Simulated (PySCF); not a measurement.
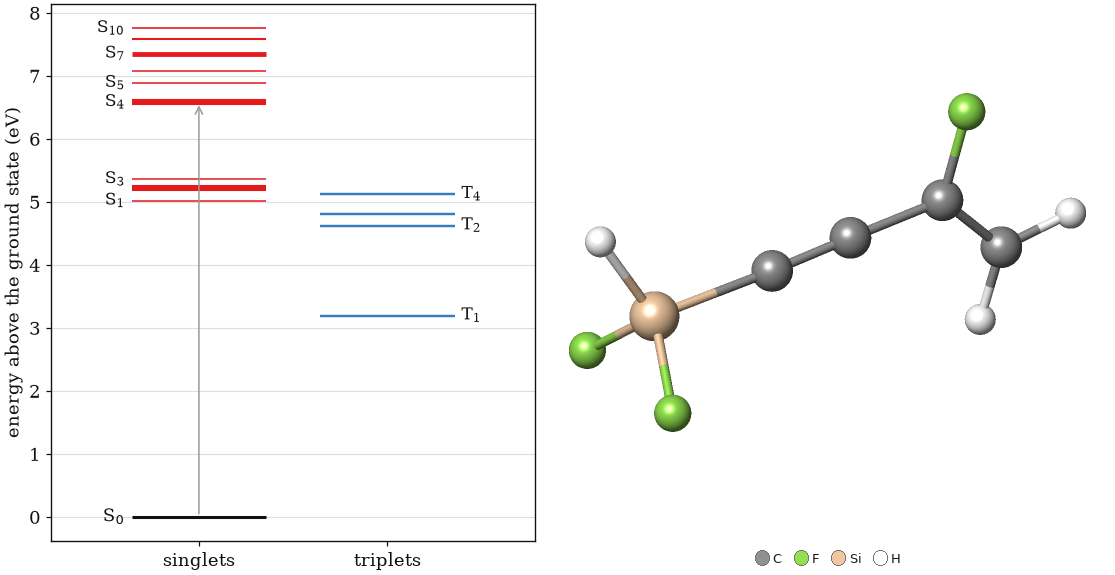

State diagram of C₄H₃F₃Si, SMILES C=C(F)C#C[SiH](F)F. Vertical TDDFT excitations, PBE0/6-31+G(d) in PySCF 2.14.0, at a PBE0-D3(BJ)/def2-SVP geometry (no frequency check), gas phase. Triplets in the Tamm-Dancoff approximation; only the lowest 10 singlets and 4 triplets were computed. Thicker singlet lines are brighter; the arrow marks the brightest. States within 0.01 eV of each other are merged, with their strengths summed. The highest state may be half of a pair whose partner wasn't computed.

Q: What character does the calculation give T1?

A: Mainly HOMO → LUMO (93 %).

Q: How many of the triplet levels drawn lie below S1?

A: 3 of 4 (T1 3.19 eV, T2 4.62 eV, T3 4.81 eV, T4 5.12 eV; S1 5.02 eV).

Q: What are the energy, strength and character of the state that the arrow marks?

A: S4 at 6.58 eV (188 nm), f = 0.287, mainly HOMO−2 → LUMO (54 %).

Note: core orbitals are frozen in the response.

The TDDFT PBE0/6-31+G* run behind this (11 atoms in its input) took 20 s of wall time on one thread of Arm Neoverse V2, with a peak memory of 0.75 GiB. The host was shared with other jobs.
